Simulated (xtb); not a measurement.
**Frequency calculation, with input and output: C₃H₁₀GeS (part 1 of 2)**

The run: frequency calculation of C₃H₁₀GeS. Method and program: GFN2-xTB (xtb 6.7.1).

The geometry was optimised with GFN2-xTB.

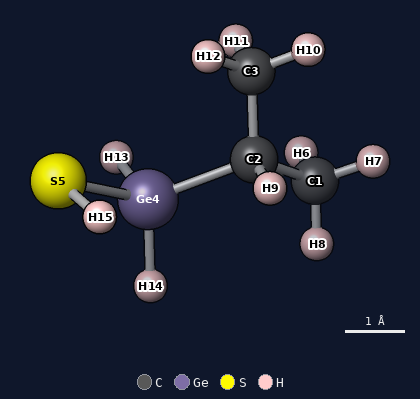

Fig. 1: The structure as given in the input (ball-and-stick view, seen at a tilt; atoms are numbered from 1 in the order of the input). Sticks mark near contacts.

Input file (start.xyz)
```
15

C      0.70154800    -1.62034000     0.09858600
C      0.29602700    -0.17966900     0.37496900
C      1.35059200     0.79869800    -0.12399900
Ge    -1.48249600     0.21671300    -0.47474100
S     -2.23779200     2.22986700     0.04758100
H      0.82634800    -1.78296100    -0.97042500
H      1.64489300    -1.85012900     0.59228100
H     -0.05556700    -2.31261700     0.46344700
H      0.18342800    -0.05242100     1.45762100
H      2.30843900     0.61182000     0.35966000
H      1.48484100     0.69357100    -1.19991900
H      1.05638200     1.82718000     0.08463500
H     -1.41379500     0.20561700    -1.98258600
H     -2.52805100    -0.81499700    -0.08205800
H     -2.13479700     2.02968800     1.35495100
```

File xtb.inp
```
$chrg 0
$spin 0
$symmetry
   desy=0.05
$end
```

Run on 1 thread of Intel Xeon @ 2.70GHz, 189 GiB of memory available, shared host.

Launched with:
```bash
xtb start.xyz --hess -I xtb.inp > xtb.out
```

The program's output
```
* xtb version 6.7.1
   ID    Z sym.   atoms
    1    6 C      1-3
    2   32 Ge     4
    3   16 S      5
    4    1 H      6-15

           -------------------------------------------------
          |                Calculation Setup                |
           -------------------------------------------------

          program call               : xtb start.xyz --hess -I xtb.inp
          coordinate file            : start.xyz
          omp threads                :                     1

           -------------------------------------------------
          |                 G F N 2 - x T B                 |
           -------------------------------------------------

      * Hamiltonian:
        H0-scaling (s, p, d)           1.850000    2.230000    2.230000
        zeta-weighting                 0.500000
      * Dispersion:
        s8                             2.700000
        a1                             0.520000
        a2                             5.000000
        s9                             5.000000
      * Repulsion:
        kExp                           1.500000    1.000000
        rExp                           1.000000
      * Coulomb:
        alpha                          2.000000
        third order                    shell-resolved
        anisotropic                    true
        a3                             3.000000
        a5                             4.000000
        cn-shift                       1.200000
        cn-exp                         4.000000
        max-rad                        5.000000

          ...................................................
          :                      SETUP                      :
          :.................................................:
          :  # basis functions                  42          :
          :  # atomic orbitals                  40          :
          :  # shells                           22          :
          :  # electrons                        32          :
          :  max. iterations                   250          :
          :  Hamiltonian                  GFN2-xTB          :
          :  restarted?                      false          :
          :  GBSA solvation                  false          :
          :  PC potential                    false          :
          :  electronic temp.          300.0000000     K    :
          :  accuracy                    1.0000000          :
          :  -> integral cutoff          0.2500000E+02      :
          :  -> integral neglect         0.1000000E-07      :
          :  -> SCF convergence          0.1000000E-05 Eh   :
          :  -> wf. convergence          0.1000000E-03 e    :
          :  Broyden damping             0.4000000          :
          :  net charge                          0          :
          :  unpaired electrons                  0          :
          ...................................................

 iter      E             dE          RMSdq      gap      omega  full diag
   1    -16.7778486 -0.167778E+02  0.400E+00    5.35       0.0  T
   2    -16.7674212  0.104274E-01  0.638E+00    5.51       1.0  T
   3    -16.8711872 -0.103766E+00  0.382E+00    5.35       1.0  T
   4    -16.8679321  0.325520E-02  0.263E+00    5.29       1.0  T
   5    -16.8899373 -0.220053E-01  0.348E-01    5.14       1.0  T
   6    -16.8903362 -0.398836E-03  0.182E-01    5.14       1.0  T
   7    -16.8903354  0.751570E-06  0.137E-01    5.14       1.0  T
   8    -16.8903885 -0.530742E-04  0.436E-02    5.15       1.0  T
   9    -16.8903918 -0.328171E-05  0.122E-02    5.15       2.1  T
  10    -16.8903918 -0.624194E-07  0.239E-03    5.15      10.8  T
  11    -16.8903919 -0.433148E-08  0.617E-04    5.15      41.8  T
  12    -16.8903919 -0.728200E-10  0.213E-04    5.15     121.0  T

   *** convergence criteria satisfied after 12 iterations ***

         #    Occupation            Energy/Eh            Energy/eV
      -------------------------------------------------------------
         1        2.0000           -0.7072744             -19.2459
       ...           ...                  ...                  ...
        10        2.0000           -0.4737587             -12.8916
        11        2.0000           -0.4520283             -12.3003
        12        2.0000           -0.4498995             -12.2424
        13        2.0000           -0.4442492             -12.0886
        14        2.0000           -0.4339361             -11.8080
        15        2.0000           -0.4122754             -11.2186
        16        2.0000           -0.3813147             -10.3761 (HOMO)
        17                         -0.1920980              -5.2273 (LUMO)
        18                         -0.1310186              -3.5652
        19                         -0.1207544              -3.2859
        20                         -0.1016812              -2.7669
        21                         -0.0727676              -1.9801
       ...                                ...                  ...
        40                          1.2735783              34.6558
      -------------------------------------------------------------
                  HL-Gap            0.1892167 Eh            5.1488 eV
             Fermi-level           -0.2867064 Eh           -7.8017 eV

 SCC (total)                   0 d,  0 h,  0 min,  0.011 sec
 SCC setup                      ...        0 min,  0.000 sec (  1.063%)
 Dispersion                     ...        0 min,  0.000 sec (  0.615%)
 classical contributions        ...        0 min,  0.000 sec (  0.190%)
 integral evaluation            ...        0 min,  0.002 sec ( 17.987%)
 iterations                     ...        0 min,  0.006 sec ( 53.139%)
 molecular gradient             ...        0 min,  0.003 sec ( 25.795%)
 printout                       ...        0 min,  0.000 sec (  1.092%)

         :::::::::::::::::::::::::::::::::::::::::::::::::::::
         ::                     SUMMARY                     ::
         :::::::::::::::::::::::::::::::::::::::::::::::::::::
         :: total energy             -16.713267776939 Eh    ::
         :: gradient norm              0.000150447874 Eh/a0 ::
         :: HOMO-LUMO gap              5.148848388217 eV    ::
         ::.................................................::
         :: SCC energy               -16.890358260392 Eh    ::
         :: -> isotropic ES            0.003456139697 Eh    ::
         :: -> anisotropic ES          0.002766986193 Eh    ::
         :: -> anisotropic XC          0.008944072438 Eh    ::
         :: -> dispersion             -0.009949085916 Eh    ::
         :: repulsion energy           0.177090483453 Eh    ::
         :: add. restraining           0.000000000000 Eh    ::
         :: total charge              -0.000000000000 e     ::
         :::::::::::::::::::::::::::::::::::::::::::::::::::::

           -------------------------------------------------
          |                Numerical Hessian                |
           -------------------------------------------------
step length          :   0.00500
SCC accuracy         :   0.30000
Hessian scale factor :   1.00000
frozen atoms in %    :   0.00000    0
RMS gradient         :   0.00015
estimated CPU  time      0.01 min

writing file <hessian>.

 projected vibrational frequencies (cm⁻¹)
eigval :       -0.00    -0.00    -0.00     0.00     0.00     0.00
eigval :       35.44    88.45   127.96   207.90   214.46   238.70
eigval :      258.67   355.85   389.58   420.22   520.27   586.75
eigval :      646.24   738.43   821.92   926.39   940.32   987.88
eigval :     1032.01  1135.95  1167.16  1244.74  1299.11  1409.44
eigval :     1420.72  1487.15  1496.41  1497.79  1503.35  1843.62
eigval :     1956.58  2425.35  2899.98  3001.45  3005.71  3007.64
eigval :     3011.79  3015.21  3020.47
           -------------------------------------------------
          |                Property Printout                |
           -------------------------------------------------

    * Orbital Energies and Occupations

         #    Occupation            Energy/Eh            Energy/eV
      -------------------------------------------------------------
         1        2.0000           -0.7072746             -19.2459
       ...           ...                  ...                  ...
         4        2.0000           -0.5989082             -16.2971
         5        2.0000           -0.5601499             -15.2425
         6        2.0000           -0.5164893             -14.0544
         7        2.0000           -0.5030610             -13.6890
         8        2.0000           -0.4926725             -13.4063
         9        2.0000           -0.4905273             -13.3479
        10        2.0000           -0.4737591             -12.8916
        11        2.0000           -0.4520287             -12.3003
        12        2.0000           -0.4498999             -12.2424
        13        2.0000           -0.4442496             -12.0886
        14        2.0000           -0.4339366             -11.8080
        15        2.0000           -0.4122759             -11.2186
        16        2.0000           -0.3813151             -10.3761 (HOMO)
        17                         -0.1920984              -5.2273 (LUMO)
        18                         -0.1310188              -3.5652
        19                         -0.1207550              -3.2859
        20                         -0.1016819              -2.7669
        21                         -0.0727680              -1.9801
        22                         -0.0066689              -0.1815
        23                          0.0019611               0.0534
        24                          0.0113413               0.3086
        25                          0.0610886               1.6623
        26                          0.0824090               2.2425
        27                          0.1076324               2.9288
       ...                                ...                  ...
        40                          1.2735777              34.6558
      -------------------------------------------------------------
                  HL-Gap            0.1892168 Eh            5.1489 eV
             Fermi-level           -0.2867067 Eh           -7.8017 eV

     #   Z          covCN         q      C6AA      α(0)
     1   6 C        3.774    -0.102    22.480     6.756
     2   6 C        3.753    -0.047    21.473     6.608
     3   6 C        3.773    -0.101    22.449     6.751
     4  32 Ge       3.679     0.180   168.240    23.294
     5  16 S        1.812    -0.310   154.513    20.922
     6   1 H        0.925     0.036     2.502     2.474
     7   1 H        0.925     0.039     2.462     2.454
     8   1 H        0.925     0.034     2.532     2.488
     9   1 H        0.924     0.028     2.611     2.527
    10   1 H        0.925     0.036     2.507     2.476
    11   1 H        0.925     0.039     2.466     2.456
    12   1 H        0.925     0.043     2.407     2.426
    13   1 H        0.936    -0.021     3.450     2.904
    14   1 H        0.933    -0.024     3.517     2.932
    15   1 H        0.923     0.170     1.263     1.757

 Mol. C6AA /au·bohr⁶  :       3050.942229
 Mol. C8AA /au·bohr⁸  :     116557.934436
 Mol. α(0) /au        :         89.224148

Wiberg/Mayer (AO) data.
largest (>0.10) Wiberg bond orders for each atom

 ---------------------------------------------------------------------------
     #   Z sym  total        # sym  WBO       # sym  WBO       # sym  WBO
```
